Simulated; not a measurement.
# Calculations on AlNH₅

### Relaxation

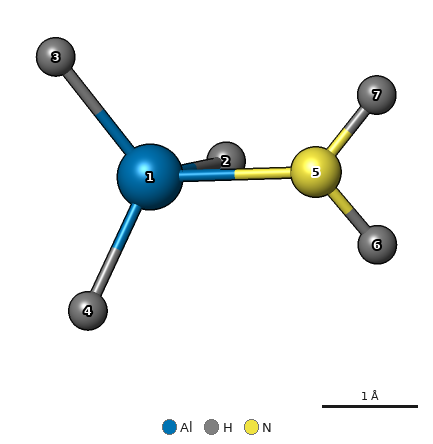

Starting structure of AlNH₅ (multiplicity 2). A ball-and-stick model, seen face on.

The run was meant to prepare an end point of a later path (reaction) calculation, from a guessed geometry; whether the relaxed structure still is that end point isn't judged here.

Level of theory: UKS BHLYP-D4/def2-SVP.

The input:
```yaml
crystal:
  periodic: [false, false, false]
  atoms:
    - { symbol: Al, position_ang: [0.013864, -0.029451, 0.726091] }
    - { symbol: H, position_ang: [0.587376, -1.429532, 1.366625] }
    - { symbol: H, position_ang: [1.147531, 0.728213, -0.173085] }
    - { symbol: H, position_ang: [-1.430932, -0.026239, 0.053143] }
    - { symbol: "N", position_ang: [-0.139187, 0.372896, 2.530834] }
    - { symbol: H, position_ang: [-0.802359, -0.165446, 3.111191] }
    - { symbol: H, position_ang: [0.623707, 0.54956, 3.2052] }
magnetization:
  spin_polarized: true
  initial_magnetization: 1
basis:
  gaussian: { orbitals: def2-SVP }
hamiltonian:
  xc: { name: BHLYP }
  dispersion: d4
relax:
  f_tol: 0.03
  max_steps: 50
output:
  orbitals: {}
```

Launched with:
```bash
dft run input.yaml --threads 1 --pin off --max-ram 2048MiB --backend cpu --events-out ev --progress --plain --runs-dir out
```

### What does the optimiser find from here?

Over 4 geometry steps the energy falls by 3.93 kcal/mol. The largest force component goes from 2.3 to 0.019 eV/Å. The atom that moves furthest after the best rigid fit is H3 (0.18 Å). By element the largest moves are H 0.18 Å, Al 0.07 Å, N 0.05 Å. Some distances before and after: Al1–H3 1.633 → 1.579 Å, Al1–H2 1.643 → 1.687 Å, Al1–N5 1.855 → 1.898 Å, N5–H6 1.033 → 1.014 Å. Bond angles that change, for instance: H3–Al1–H4 113.3° → 123.0°, H6–N5–H7 101.3° → 109.2°, H3–Al1–N5 119.5° → 111.7°. Cost: 12 s on 1 thread of Arm Neoverse V2, on a shared host, peak memory 0.13 GiB.

The structure at the end:

```xyz
7

Al   -0.0104   -0.0012    0.6655
H     0.5226   -1.4219    1.4028
H     1.1584    0.8156   -0.0131
H    -1.4468   -0.1428    0.0246
N    -0.1088    0.3318    2.5318
H    -0.8337   -0.0752    3.1129
H     0.7187    0.4936    3.0954
```

The end point in the same view:

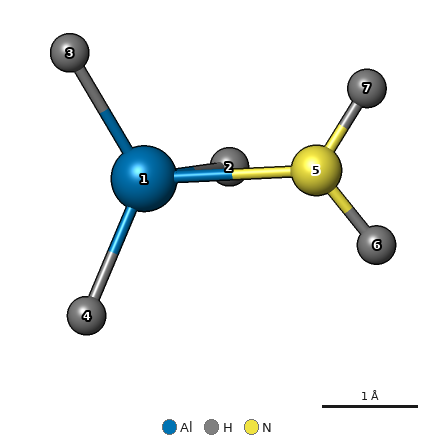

### Relaxation

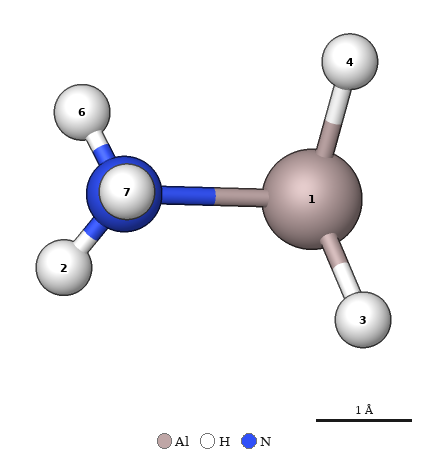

This is the input geometry for a relaxation of AlNH₅ (multiplicity 2). Style: ball-and-stick. Shown at a tilt.

The run was meant to prepare an end point of a later path (reaction) calculation, from a guessed geometry; whether the relaxed structure still is that end point isn't judged here.

The calculation used UKS BHLYP-D4/def2-SVP.

Input
```yaml
crystal:
  periodic: [false, false, false]
  atoms:
    - { symbol: Al, position_ang: [-0.057174, -0.421311, 0.273056] }
    - { symbol: H, position_ang: [0.845427, -0.585965, 2.869855] }
    - { symbol: H, position_ang: [1.255329, 0.378439, -0.165218] }
    - { symbol: H, position_ang: [-1.462582, 0.326618, 0.113408] }
    - { symbol: "N", position_ang: [0.068568, -0.123561, 2.367101] }
    - { symbol: H, position_ang: [-0.792816, -0.442395, 2.795549] }
    - { symbol: H, position_ang: [0.143249, 0.868175, 2.566249] }
magnetization:
  spin_polarized: true
  initial_magnetization: 1
basis:
  gaussian: { orbitals: def2-SVP }
hamiltonian:
  xc: { name: BHLYP }
  dispersion: d4
relax:
  f_tol: 0.03
  max_steps: 50
output:
  orbitals: {}
```

Run as
```bash
dft run input.yaml --threads 1 --pin off --max-ram 2048MiB --backend cpu --events-out ev --progress --plain --runs-dir out
```

Q: Predict the outcome.

A: Over 2 geometry steps the energy falls by 0.019 eV. The largest force component goes from 0.64 to 0.029 eV/Å. The largest move after the best rigid fit is that of H2, 0.096 Å. By element the largest moves are H 0.096 Å, Al 0.033 Å, N 0.017 Å. Among the contacts that change: Al1–N5 2.119 → 2.090 Å, H2–N5 1.034 → 1.014 Å. Bond angles that change, for instance: Al1–N5–H2 117.5° → 112.7°, Al1–N5–H6 108.9° → 111.7°, H4–Al1–N5 94.9° → 97.2°. The run took 7.6 s on 1 thread of Arm Neoverse V2, with other jobs on the host, peak memory 0.13 GiB.

Final geometry:

```xyz
7

Al   -0.0738   -0.4193    0.3019
H     0.8638   -0.5665    2.7777
H     1.2677    0.3500   -0.1080
H    -1.4596    0.3463    0.0721
N     0.0523   -0.1185    2.3665
H    -0.7698   -0.4676    2.8473
H     0.1195    0.8756    2.5625
```

The end point in the same view:

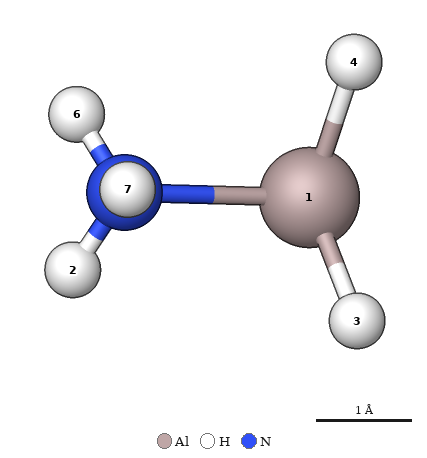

### Path

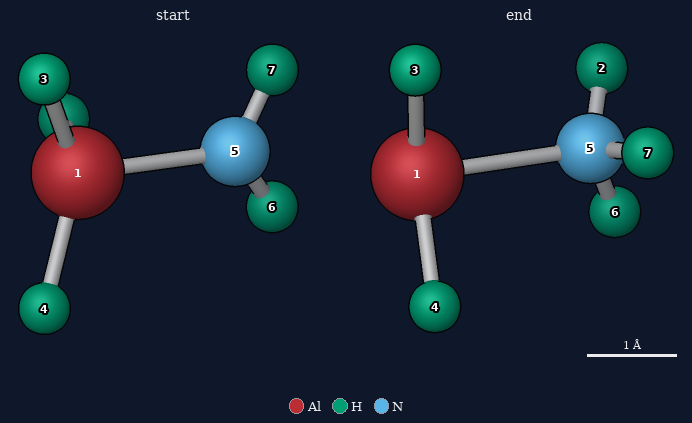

The two relaxed end points of a path for AlNH$_{5}$ (multiplicity 2). Style: ball-and-stick. Shown at a tilt.

Theory: UKS BHLYP-D4/def2-SVP.

Settings: 5 movable images; climbing image; force threshold 0.05 eV/Å; iteration limit 60.

Start:
```xyz
7

Al   -0.0104   -0.0025    0.6655
H     0.5206   -1.4228    1.4050
H     1.1596    0.8117   -0.0143
H    -1.4470   -0.1430    0.0248
N    -0.1084    0.3335    2.5313
H    -0.8338   -0.0717    3.1130
H     0.7194    0.4949    3.0947
```

End:
```xyz
7

Al   -0.2215   -0.1750    0.2617
H     0.8960   -0.8602    2.5665
H     1.1572    0.5298   -0.1410
H    -1.5302    0.7439    0.3099
N     0.1068   -0.2716    2.3238
H    -0.7058   -0.6259    2.8167
H     0.2976    0.6591    2.6823
```

### What barrier does the band find between them, and by what path?

Forward barrier 12.1 kcal/mol, backward barrier 31.0 kcal/mol, with image 1 at the top; the reaction energy is −18.9 kcal/mol. A hydrogen atom shifts from one atom to another. Breaking: Al1–H2 (1.69 → 1.78 at the top → 2.65 Å). Forming: H2–N5 (2.18 → 1.37 at the top → 1.01 Å). The band is converged. At the top, the vibrational analysis gives one imaginary mode (1557i cm⁻¹), as a transition state must have.

Energies of the converged images:

```csv
image,path (Å),E (kcal/mol)
0,0.00,0.0
1,0.70,12.1
2,1.16,-8.8
3,1.61,-16.9
4,2.07,-18.4
5,2.52,-18.7
6,2.98,-18.9
```

The geometry at the top of the path:

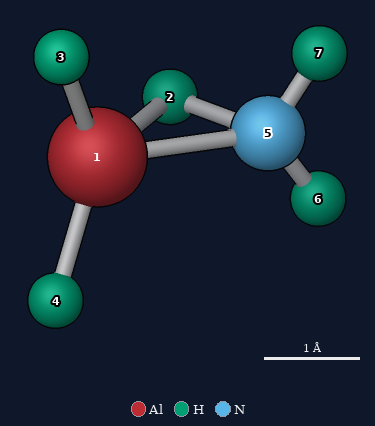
